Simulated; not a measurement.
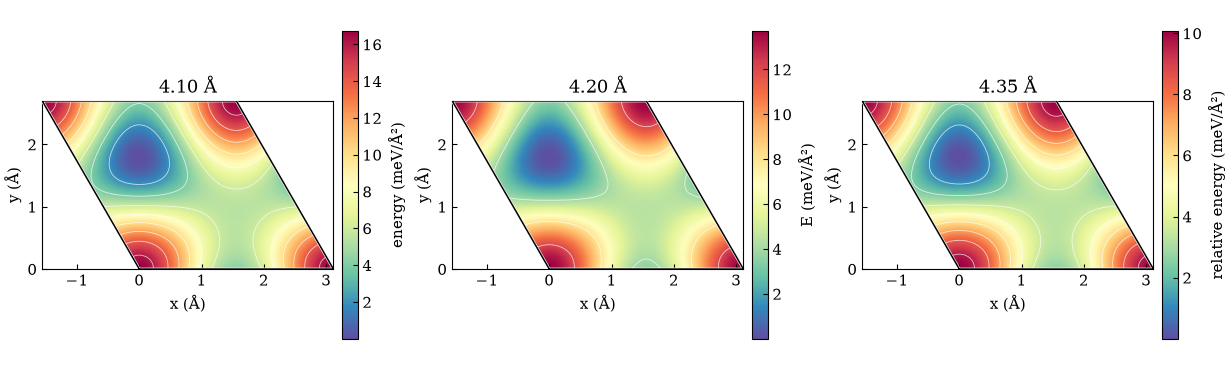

Three maps of one series, each from its own lowest grid point and on its own colour scale; the layer distance changes from map to map. A bilayer of two Nb₂N sheets of the M2X type (6 atoms in the cell). The upper layer of a bilayer is slid over the lower one; relaxed at each slide: nothing; the origin of the map has Nb5 above Nb1. Places are given modulo a cell vector. The map is drawn in real space over the plane of the slide. The scan uses a 6 × 6 grid. All energies are given in meV/Å² relative to the lowest grid point. At a held distance the lowest stacking need not be the one that binds best once the distance relaxes. The calculation used an electronic-structure code, DFT PBE+D3(BJ), scalar-relativistic, plane waves, PAW. Settings: cutoff 420 eV, k-mesh 12×12×1, gaussian smearing 0.1 eV, no spin polarisation.

The picture shows a smooth colour map with a few white contour lines, the outline of one cell of the plane. Between grid points the surface is interpolated.

The span runs from the lowest to the highest grid point.

| layer distance | lowest grid point | span (meV/Å²) |
| --- | --- | --- |
| 4.10 Å | Nb above Nb of a deeper plane | 16.7 |
| 4.20 Å | Nb above Nb of a deeper plane | 13.7 |
| 4.35 Å | Nb above Nb of a deeper plane | 10.1 |

### One more map of the series was computed, for the layer distance 4.40 Å. What do you expect for it?

A straight line of ln(span) against the layer distance through the 3 maps has the slope −2.0 per Å (a decay length of 0.49 Å) and gives 9.1 meV/Å² at 4.40 Å. The computed span is 9.06 meV/Å², below the fit by 0 %. The lowest grid point is Nb above Nb of a deeper plane, as for 4.10 Å, 4.20 Å and 4.35 Å.

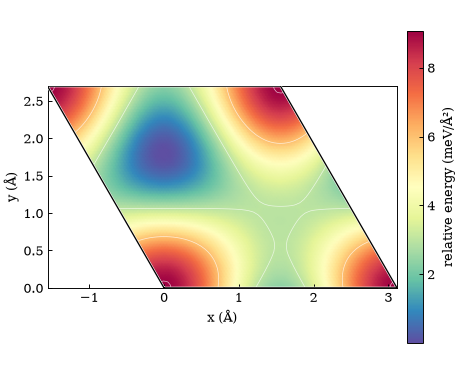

The map for 4.40 Å.

PAW datasets: the set soft_1.

Timing: 4 timed runs behind this (inputs of 6 atoms) took 4.5 to 9.7 min of wall time each, on one thread of various Arm Neoverse and Intel Xeon processors. Launch command: `dft run input.yaml --threads 1 --pin off --max-ram 3072MiB --backend cpu --events-out ev --progress --plain --runs-dir out`. The hosts were shared with other jobs. The program was a development build.
